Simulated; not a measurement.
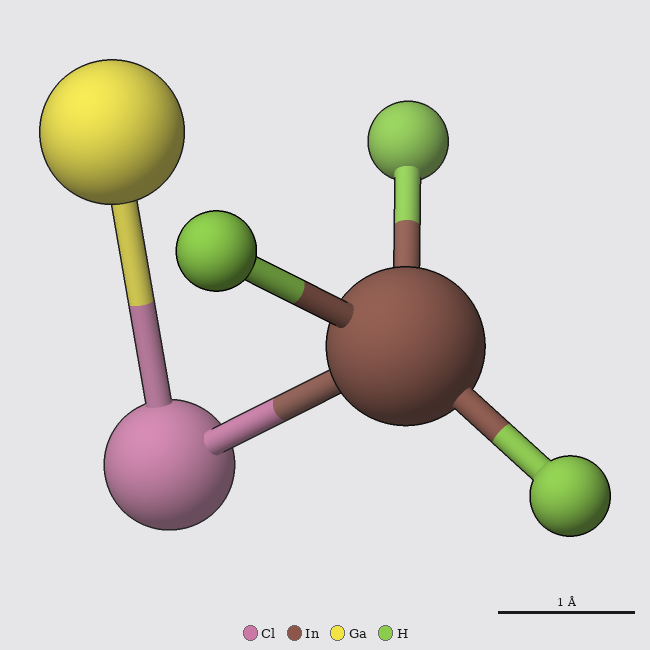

The structure as it stands in the input.

The calculation was set up as follows.

```yaml
crystal:
  periodic: [false, false, false]
  atoms:
    - {symbol: Cl, position_ang: [-1.869306, 0.072080, 0.742374]}
    - {symbol: In, position_ang: [0.256678, -0.686978, -0.413444]}
    - {symbol: Ga, position_ang: [0.014590, 1.834830, 0.838533]}
    - {symbol: H, position_ang: [0.191608, -2.229465, -1.100002]}
    - {symbol: H, position_ang: [0.312131, 0.972875, -1.142375]}
    - {symbol: H, position_ang: [1.136201, -0.027343, 1.028714]}
basis:
  gaussian: {orbitals: def2-SVP}
hamiltonian: {xc: {name: BLYP}, dispersion: d3bj}
md: {timestep: 1 fs, n_steps: 20, ensemble: nve, temperature: 1000, initial_velocities: maxwell_boltzmann, seed: 521}
```

It was started with:

```sh
dft run in.yaml --threads 2 --pin off --events-out ev --progress --plain --max-ram 4352MiB
```

Output (its end):

```
mean field -70113.61934904 eV, -2576.6279863590 hartree, gradient 1.3e-5 eV, S^2 0.000000; 1 other end points of the search recorded, 0 dependent functions left out
the calculation of the forces begins
reference -70113.61968764 eV, -2576.6279988023 hartree; 36, 36 occupied and 55, 55 virtual orbitals, 1040 factors
md step    20: t =    20.00 fs  T =   565.8 K  F+E_penalty+E_count = -70113.98557152 eV  E_kin = 0.292534 eV  conserved = -70113.69303752 eV  (27 SCF iters, 3 dispersion substeps)
Total energy: -70113.98591012 eV, -2576.6414572304 hartree
Atom 0 at    -1.898982     0.130065     0.781671 Å, force     0.018487     0.437596     0.203257 eV/Å
Atom 1 at     0.290533    -0.716096    -0.432901 Å, force    -0.299457    -0.334866    -0.156492 eV/Å
Atom 2 at    -0.018363     1.853660     0.856141 Å, force    -0.182640     0.166721     0.069829 eV/Å
Atom 3 at    -0.607051    -1.929115    -1.155437 Å, force     0.129144    -0.798275    -0.189091 eV/Å
Atom 4 at     0.467539     0.752609    -1.364351 Å, force     0.061058     0.736377    -0.301845 eV/Å
Atom 5 at     1.246146    -0.132446     0.922513 Å, force     0.273407    -0.207553     0.374342 eV/Å
Dipole moment:     0.387729     0.213992     0.071505 e Å
```

Self-consistency was reached.

Run time: the calculation behind this (6 atoms in its input) took 33 s of wall time on 2 threads of Arm Neoverse V2. The host was shared, and the program was a development build.
